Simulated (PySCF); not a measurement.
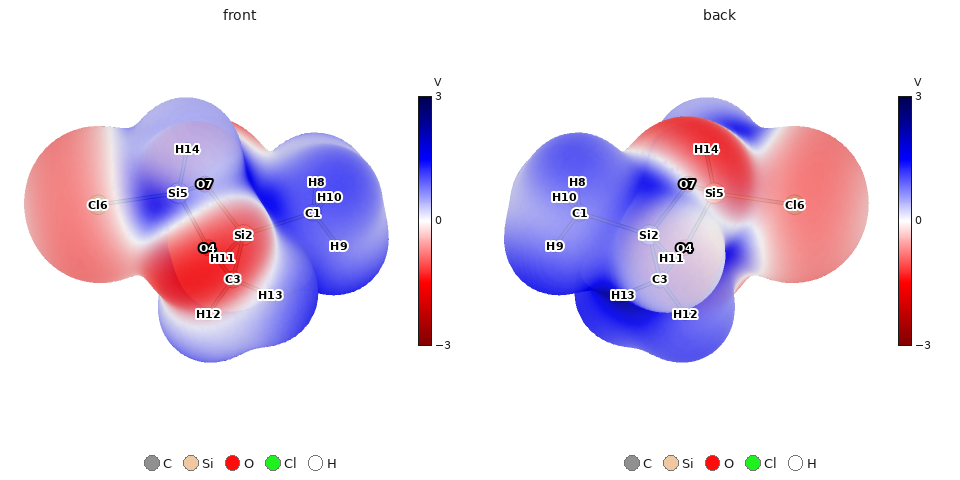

*C$_{2}$H$_{7}$ClO$_{2}$Si$_{2}$. The electrostatic potential painted on the density surface at 0.002 e/bohr³, seen from the front and from behind; red is negative and blue positive.*

Geometry: PBE0-D3(BJ)/def2-SVP.

These are results of wB97X-D/pcSseg-1, SCF density, in a chloroform solvent model, non-relativistic (PySCF 2.14.0), not measurements.

```xyz
14

C    -1.8522   -0.4920    1.0945
Si   -0.2217   -0.8299    0.2612
C    -0.0337    0.0053   -1.4606
O     0.8312    1.1293   -1.2864
Si    1.7867    1.1181    0.0708
Cl    3.6914    0.4823   -0.3782
O     1.0298    0.0036    1.0355
H    -1.8384   -0.8308    2.1419
H    -2.6689   -1.0210    0.5777
H    -2.0772    0.5859    1.0835
H     0.0769   -2.2906    0.2381
H     0.3926   -0.6844   -2.2116
H    -0.9950    0.3648   -1.8647
H     1.8779    2.4589    0.6761
```

Question: Describe the electrostatic potential map.

Answer: The most negative region (about −1.4 V) lies over O4, the most positive (about +2.2 V) over Si2. O4 is a likely acceptor of a hydrogen bond.

Question: How polar is the molecule by this calculation?

Answer: Its dipole moment is 3.79 D.

The wB97X-D/pcSseg-1 NMR shielding run behind this (14 atoms in its input) took 54 s (wall time) on one thread of Intel Xeon at 2.7 GHz, with a peak memory of 1.1 GiB. The host was shared, so the time is rough.
